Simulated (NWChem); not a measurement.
**SiH3O (SMILES [O][SiH3]): UO3LYP/DGauss-TZVP (SMD propanol)**

What is the energy difference between two shapes of SiH3O at UO3LYP/DGauss-TZVP (SMD propanol)? 

The results are computed with NWChem 7.3.0.

2 further runs of the same task are left out: 2 that didn't finish.

## Step 1: The molecule

The species is SiH3O (5 atoms), meant as a doublet with charge 0. As SMILES, `[O][SiH3]`. Geometry: relaxed at GFN2-xTB.

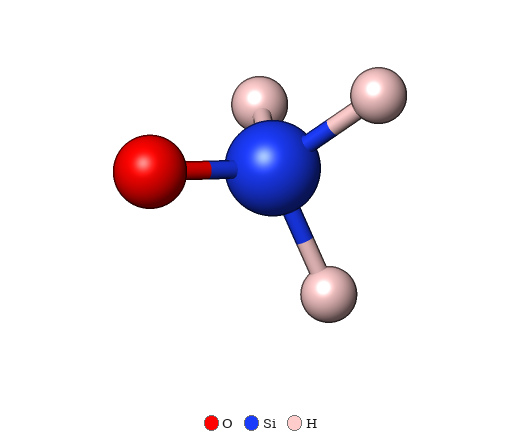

Viewed from a chosen angle; oxygen red, silicon blue, hydrogen pink.

## Step 2: The charge distribution at UO3LYP/DGauss-TZVP (SMD propanol)

The input, test.nw:

```
start test
title "H3OSi properties"
memory total 2200 mb
charge 0

geometry units bohr noautosym nocenter noautoz
 O   -2.67700493   0.50616314   1.30430787
 Si  -0.12443847   0.01481545   0.03754886
 H   -0.22799546  -0.45806961  -2.73535967
 H    1.29614425  -2.19068391   1.08268079
 H    1.73327570   2.12775603   0.31082215
end

basis spherical
 * library "tzvp (dft orbital)"
end

cosmo
 do_cosmo_smd true
 solvent propanol
end

dft
 xc hyb_gga_xc_o3lyp
 mult 2
 grid coarse
 convergence energy 1e-08
 iterations 150
end

property
 octupole
 quadrupole
 moldenfile
 molden_norm janpa
end

task dft property
```

Run with:

```bash
nwchem test.nw > test.out
```

Log, cut to the lines that bear on the results:

```text
[...]
          Wavefunction type:  spin polarized.
          No. of atoms     :     5
          No. of electrons :    25
[...]
          Charge           :     0
          Spin multiplicity:     2
[...]
          AO basis - number of functions:    58
[...]
              XC Information
              --------------
          Using LibXC version      7.1.2
                     Hartree-Fock (Exact) Exchange  0.116
                                  hyb_gga_xc_o3lyp  1.000
[...]
 d= 0,ls=0.0,diis     1   -366.2484080277 -4.26D+02  2.18D-02  2.68D-01     1.2
[...]
 d= 0,ls=0.5,diis    27   -366.4226563999 -7.02D-09  7.65D-08  1.30D-08    63.9
[...]
         Total DFT energy =     -366.422656404697
      One electron energy =     -624.583637006093
           Coulomb energy =      229.349924027240
    Exchange-Corr. energy =      -30.573647673881
 Nuclear repulsion energy =       59.280886742803
             COSMO energy =        0.103817505234
[...]
      <S2> =      0.7576 (Exact =     0.7500)
[...]
```

Wall time 66 s (1 thread of Intel Xeon Platinum 8275CL at 3.00GHz (Skylake/Cascade Lake), shared host); peak memory 0.11 GiB.

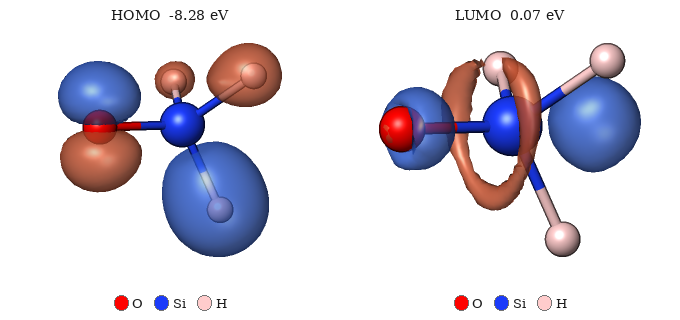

Frontier orbitals of this run (spin up), surfaces at ±0.2 Å^-3/2.

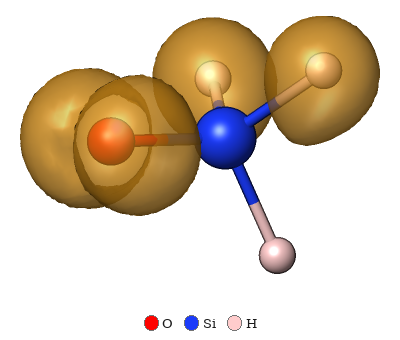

Spin density, surfaces at ±0.03 e/Å³.

## Step 3: The distorted shape at the same level

The input, h3osi.nw:

```
start h3osi
title "H3OSi"
memory 2200 mb
geometry units angstroms noautosym nocenter noautoz
  O     -1.403883     0.283552     0.684592
  Si    -0.025558    -0.078433    -0.100138
  H     -0.086196    -0.044379    -1.522117
  H      0.787461    -1.202470     0.571823
  H      0.679302     1.205894     0.214535
end
basis spherical
  O library "tzvp (dft orbital)"
  Si library "tzvp (dft orbital)"
  H library "tzvp (dft orbital)"
end
cosmo
  do_cosmo_smd true
  solvent propanol
end
dft
  xc hyb_gga_xc_o3lyp
  mult 2
  grid coarse
  convergence energy 1e-08
  iterations 150
  noprint "final vectors analysis"
end
property
  octupole
  quadrupole
  moldenfile
  molden_norm janpa
end
task dft property
```

Run with:

```bash
nwchem h3osi.nw > h3osi.out
```

Log, cut to the lines that bear on the results:

```text
[...]
          Wavefunction type:  spin polarized.
          No. of atoms     :     5
          No. of electrons :    25
[...]
          Charge           :     0
          Spin multiplicity:     2
[...]
          AO basis - number of functions:    58
[...]
              XC Information
              --------------
          Using LibXC version      7.1.2
                     Hartree-Fock (Exact) Exchange  0.116
                                  hyb_gga_xc_o3lyp  1.000
[...]
 d= 0,ls=0.0,diis     1   -366.2590362343 -4.23D+02  2.36D-02  2.51D-01     1.3
[...]
 d= 0,ls=0.0,diis     8   -366.4330967248 -2.59D-09  3.36D-07  2.56D-10    21.0
[...]
         Total DFT energy =     -366.433096724843
      One electron energy =     -620.317033887718
           Coulomb energy =      227.198823303665
    Exchange-Corr. energy =      -30.535105425330
 Nuclear repulsion energy =       57.094271851692
             COSMO energy =        0.125947432847
[...]
      <S2> =      0.7567 (Exact =     0.7500)
[...]
```

Run time: 22 s. Hardware: 1 thread of Intel Xeon Platinum 8275CL at 3.00GHz (Skylake/Cascade Lake), shared host; peak memory 0.21 GiB.

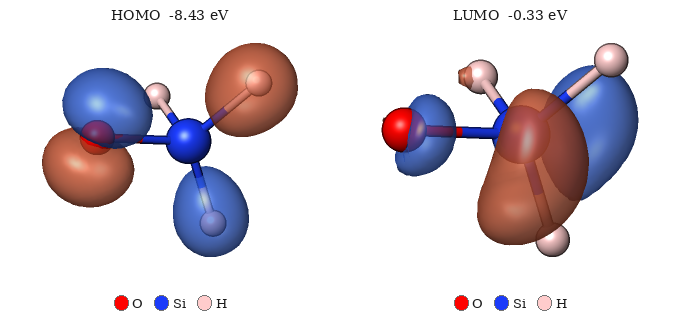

Frontier orbitals of this run (spin up), surfaces at ±0.2 Å^-3/2.

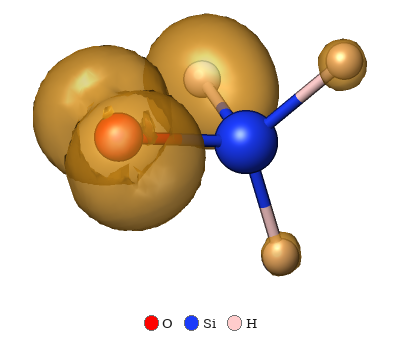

Spin density, surfaces at ±0.03 e/Å³.

## Step 4: Summary of results

Level: UO3LYP/DGauss-TZVP (SMD propanol).

| quantity | value |
| --- | --- |
| first shape: total energy | -366.42266 Eh |
| first shape: dipole moment | 2.56 D |
| first shape: HOMO energy (highest over α and β) | -7.84 eV |
| first shape: LUMO energy (lowest over α and β) | -6.36 eV |
| first shape: solvent term in the energy | -8.9 kJ/mol |
| first shape: ⟨S²⟩ | 0.758 |
| distorted shape: total energy | -366.43310 Eh |
| distorted shape: dipole moment | 2.99 D |
| distorted shape: HOMO energy (highest over α and β) | -7.88 eV |
| distorted shape: LUMO energy (lowest over α and β) | -5.66 eV |
| distorted shape: solvent term in the energy | -11.6 kJ/mol |
| distorted shape: ⟨S²⟩ | 0.757 |
| energy change with the atoms displaced | -0.284 eV |

In words: With the atoms displaced the energy falls by 0.28 eV (6.6 kcal/mol). The first shape isn't relaxed at this level, so the change isn't measured from a minimum.
